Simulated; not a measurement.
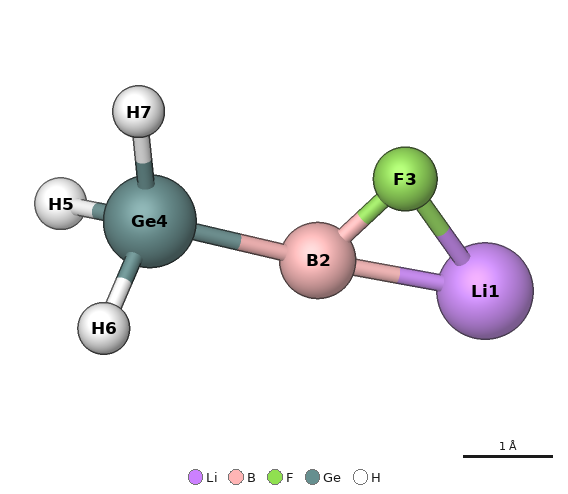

Atoms carry their numbers in the input. The geometry was computed by an optimisation with PBE0-D4/def2-TZVP. No frequency run is at hand to confirm it as a minimum.

Q: How are the neighbours of atom 2 arranged?

A: B2 has 3 neighbours (Li1 at 2.05, F3 at 1.41, Ge4 at 2.10 Å); the arrangement is T-shaped.

Q: Describe the coordination of atom 4.

A: Ge4 has 4 neighbours (B2 at 2.10, H5 at 1.55, H6 at 1.55, H7 at 1.55 Å); the arrangement is tetrahedral.

Q: What is the dihedral angle Ge4–B2–F3–Li1?

A: 180° in size, that is anti.

Timing: the PBE0-D4/def2-TZVP relaxation behind this (7 atoms in its input) took 42 s of wall time on 2 threads of Arm Neoverse V2. The host was shared with other jobs. The program was a development build.
